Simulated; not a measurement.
A series of runs on BP (honeycomb monolayer).

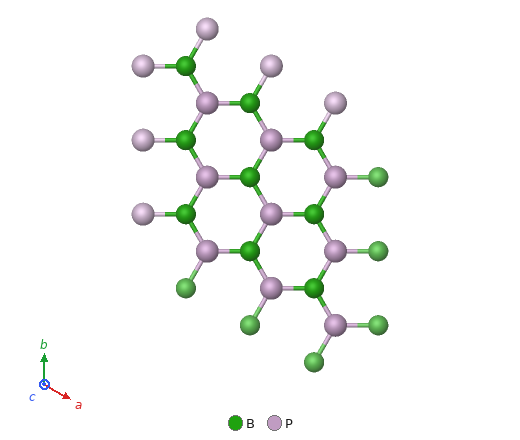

The structure (boron green, phosphorus pink). 3×3×1 cells are drawn. Some periodic images of atoms are drawn too.

The cell holds 2 atoms: 1 B and 1 P. Cell: a = 3.213 Å, b = 3.213 Å, c = 23.200 Å, α = 90.0°, β = 90.0°, γ = 120.0°. Vacuum lies along c.

```
B P
1.0
     3.21345    0.00000    0.00000
    -1.60672    2.78293    0.00000
     0.00000    0.00000   23.20000
B P
1 1
Direct
  0.33333 0.66667 0.50000
  0.66667 0.33333 0.50000
```

The structure was relaxed with PBE. The runs that relaxed it are not among those shown.

G0W0 on PBE, 6×6×1 mesh, PAW set soft_1 files, bands and screening cutoff raised together. Program: an electronic-structure code.

| run | 1000 / bands | G0W0 gap (eV) |
| --- | --- | --- |
| 742 bands, 135 eV | 1.348 | 1.394 |
| 190 bands, 54 eV | 5.263 | 1.370 |
| 70 bands, 27 eV | 14.29 | 1.355 |

Q: Fit the values against 1000 / bands by a straight line and predict the withheld run, 406 bands, 90 eV (1000 / bands = 2.463). How good is the prediction?

Least squares: the means are x = 6.966 and y = 1.373 eV; Σ(x − x̄)(y − ȳ) = -0.2444 and Σ(x − x̄)² = 88.04, so the slope is -0.002775.

G0W0: 1.392 −0.00278 x eV, with an r.m.s. residual of 0.005 eV. It predicts 1.385 eV; the run gave 1.384 eV, a miss of −0.001 eV, 3 % of the range of the series. The prediction is good.

With all rows in place the slope between neighbours lies between -0.00825 and -0.00169, so the series is no line and its intercept is not to be trusted; the two rows nearest to it give 1.405 eV.

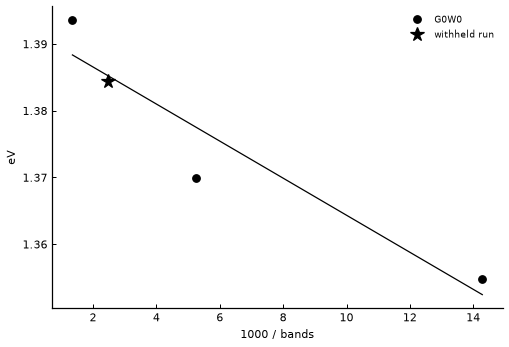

The fit and the withheld run.

Limits: not at the basis limit; coarse mesh for a sheet.

Measured cost of this study's runs, whether or not they are used above (G0W0, PBE, BP, 2 atoms, k-mesh 6×6×1, cutoff 420 eV, contour deformation), all on 4 threads of Arm Neoverse V1, shared host:

| empty bands | screening cutoff | wall time |
| --- | --- | --- |
| 402 | 90 eV | 91 s |
| 186 | 54 eV | 20 s |
| 66 | 27 eV | 5.5 s |
| 738 | 135 eV | 5.4 min |

[Paths, hosts, dates, memory and timing lines, banners, echoed tables and standing remarks are left out of the program output.]

[Logs are printed without paths, hosts, clocks, repeated set-up lines and the standing remarks that a program may print on its own settings, such as how far it seeks lower states.]

[Runs of the session that timed out or met a known fault of the program may be left out.]

[Cells called generated may have been cut or substituted from an entry of the Crystallography Open Database or the Materials Project.]

[Hosts, paths, dates, database ids (printed as entryN), source tags and the programs' standing remarks are cut or masked in the printed files.]
